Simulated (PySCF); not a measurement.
## Electronic structure of C2H7BFN (SMILES CNB(C)F) in real space

Input

```
{"job": {"kind": "nmr", "xc": "PBE", "basis": "pcSseg-1", "pop": false}, "charge": 0, "multiplicity": 1}
C     -1.760562    -0.479363     0.227489
N     -0.667134    -0.077468    -0.652553
B      0.477785     0.596259    -0.049294
C      1.931437    -0.013086    -0.019092
F      0.289369     1.790526     0.518900
H     -2.501715    -1.026651    -0.354504
H     -2.255262     0.363937     0.728637
H     -1.358689    -1.143683     0.991202
H     -1.047475     0.459274    -1.424295
H      2.181305    -0.311817     0.998268
H      2.674612     0.726514    -0.309057
H      2.036329    -0.884443    -0.655702
```

Command:

```sh
OMP_NUM_THREADS=1 python ens_run.py task.json out
```

Geometry: GFN2-xTB.

Level of theory: PBE/pcSseg-1, SCF density, gas phase, non-relativistic (PySCF 2.14.0).

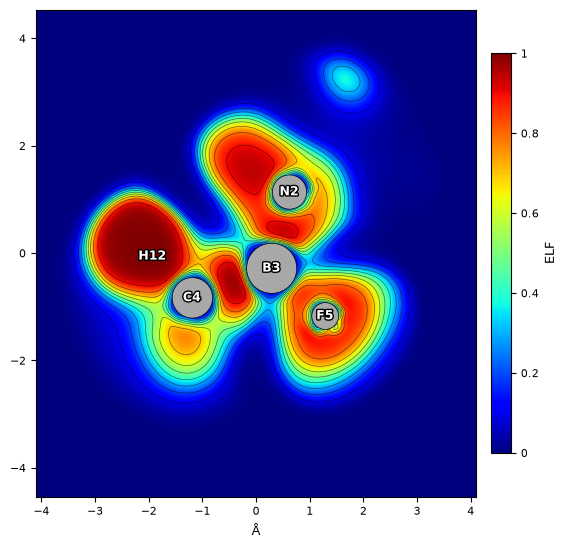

Figure 1. Electron localisation function on the plane of atoms C4, B3 and F5. Grey discs cover the atomic cores.

Q: Interpret the plot.

A:
- Atoms in the plane: N, B, C, F and H.
- B–F (1.34 Å): the ELF peaks at about 0.85 between the atoms, as expected for a shared but strongly polarised pair.
- B–N (1.46 Å): the ELF peaks at about 0.95 between the atoms: a shared but strongly polarised pair.
- C–B (1.58 Å): the ELF peaks at about 1 between the atoms, as expected for localised, covalent bonding.
- C–H (1.08 Å): the ELF climbs to about 1 towards the hydrogen, as it does in any bond to H; a covalent bond by its length.
- The ELF also peaks beside F5 and N2, away from the bonds: lone-pair regions.

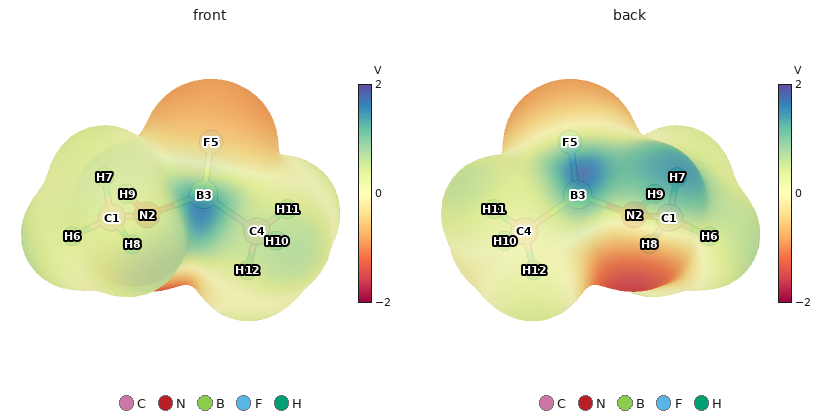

Figure 2. The molecular electrostatic potential painted on the density surface at 0.002 e/bohr³, seen from the front and from behind; red is negative and blue positive.

Q: Which sites attract a positive test charge, and which a negative one?

A: A positive charge is drawn to the negative regions and a negative charge to the positive ones. The most negative region (about −1.5 V) lies over N2, the most positive (about +1.6 V) over B3. N2 is a likely acceptor of a hydrogen bond.

Q: How polar is the molecule by this calculation?

A: Its dipole moment is 0.59 D.

Time and hardware: the PBE/pcSseg-1 NMR shielding run behind this (12 atoms in its input) took 9.6 s of wall time on one thread of Intel Xeon 6975P-C, with a peak memory of 0.54 GiB. The host was shared with other jobs, which can slow a run.
